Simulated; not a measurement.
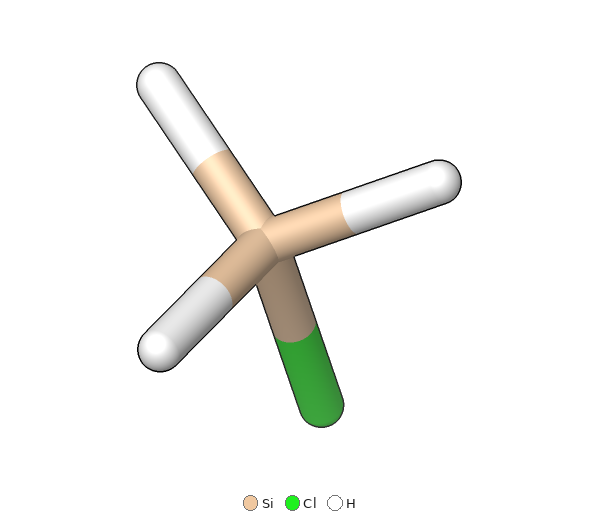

A stick model of a molecule. Every bond is drawn as one stick, whatever its order.

The geometry was computed by an optimisation with PBE0-D4/def2-TZVP.

Identify the structure.

Formula ClH₃Si. This geometry has C3v symmetry. Coordination: 1 Si tetrahedral.

More results for the same structure follow; atom numbers are the same in all pictures, views and colours differ.

Dipole moment

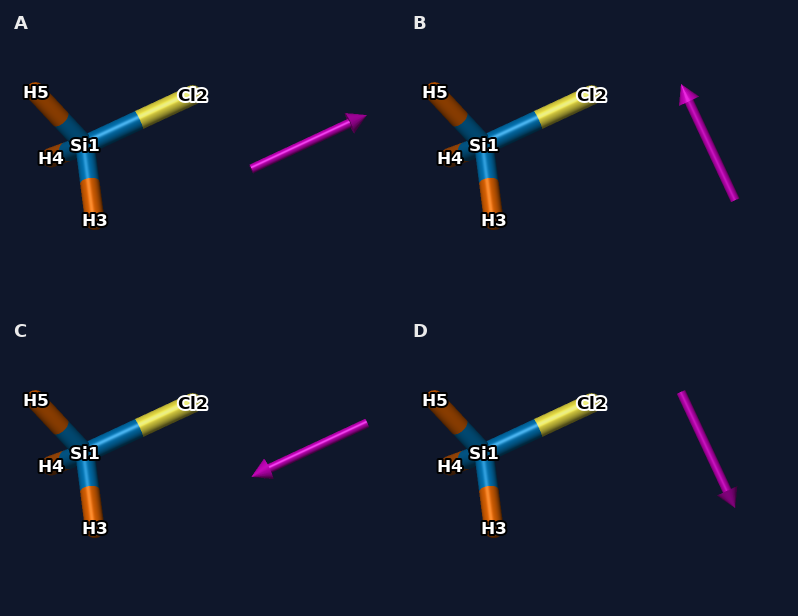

The same molecule four times, each with an arrow. Properties computed with RKS PBE0-D4/def2-TZVP.

**Which arrow points along the dipole moment, from the negative to the positive end?**

C. The dipole moment is 1.26 D; it points from the side of Cl2 to the side of H3, H4, H5 (the outermost atoms at the two ends).

Vibrations

Harmonic vibrations computed with RKS PBE0-D4/def2-TZVP at a stationary point of the same level.

**List the wavenumbers.**

9 modes: 552, 656, 656, 943, 947, 947, 2248, 2260, 2261 cm⁻¹.

Electronic properties

Method: RKS PBE0-D4/def2-TZVPP.

**What is the HOMO–LUMO gap?**

8.94 eV.

**What is the HOMO energy (Kohn–Sham orbital)?**

−9.03 eV.

Wall time of the runs with 5 atoms in the input: PBE0-D4/def2-TZVPP, 1.1 s; PBE0-D4/def2-TZVP relaxation, 4.4 s; PBE0-D4/def2-TZVP vibrational analysis, 20 s. They ran on 2 threads of Arm Neoverse V1. Launch command: `dft run in.yaml --threads 2 --pin off --events-out ev --progress --plain --max-ram 4352MiB`. This isn't a like-for-like benchmark. The hosts were shared, and the program was a development build.
